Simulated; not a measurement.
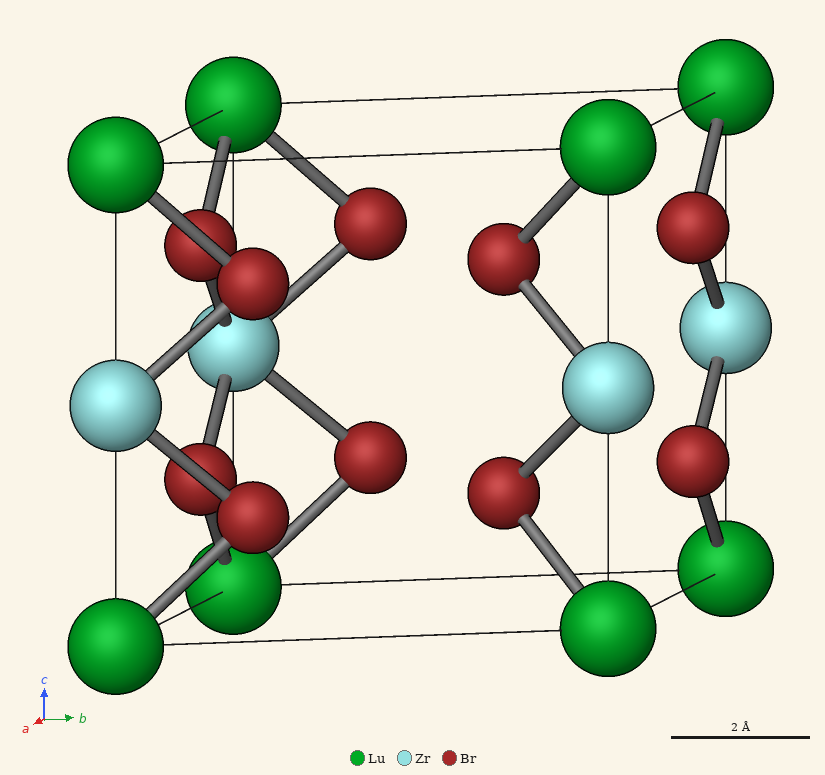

Shown here is a ball-and-stick view of the crystal, taken slightly off an axis. The lines enclose the conventional unit cell; boundary atoms appear with their images. Cell: a = 7.50 Å, b = 7.50 Å, c = 7.07 Å, α = 90.00°, β = 90.00°, γ = 120.00°.

The starting point was a random cell made by a generator, so it need not be a real form of the compound. Earlier steps of the study, as a rule a relaxation of our own, may have changed the cell and positions, so they can lie some per cent off the listed ones. It was run through an electronic-structure code as a DFT input.

**Describe the crystal.**

It has the composition LuZrBr$_{6}$. The symmetry is that of P-62m (No. 189), on a primitive hexagonal lattice. One cell contains 1 Lu, 1 Zr, 6 Br, 8 atoms in all. Around each Lu lie six Br in a trigonal prismatic arrangement at about 2.8 Å. The neighbours of Zr are six Br in a trigonal prismatic arrangement at about 2.7 Å. Br is linked to one Lu and one Zr in a bent arrangement (about 2.8 Å to Lu, 2.7 Å to Zr). The bonds build LuZrBr6 chains along [001].

The calculation used DFT PBE, scalar-relativistic, plane waves, PAW, with a 420 eV plane-wave basis, k-grid 6×6×6, Gaussian smearing of 0.1 eV, no spin polarisation.

**Does it come out as a metal, or with a gap?**

A metal: bands cross the Fermi level.

**What does a Bader analysis give?**

Lu +1.86 e; Zr +1.88 e; Br -0.62 e.

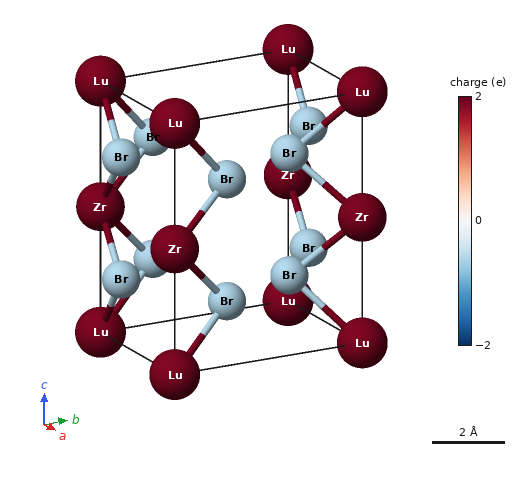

The atoms coloured by those charges. The run's cell of 8 atoms is drawn.

**Is the structure relaxed at this level of theory?**

Yes. All forces vanish to within 0.01 eV/Å. The pressure is 0.0 GPa, close to zero.

Cost: the run behind this (8 atoms in its input, 3 SCF iterations) needed 10 min of wall time on one thread of Intel Xeon at 2.5 GHz (Skylake/Cascade Lake), with a peak memory of 1.6 GiB. Command: `dft run input.yaml --threads 1 --pin off --max-ram 2560MiB --backend cpu --events-out ev --progress --plain --runs-dir out`. The host was shared, so the time is rough. The program was a development build.
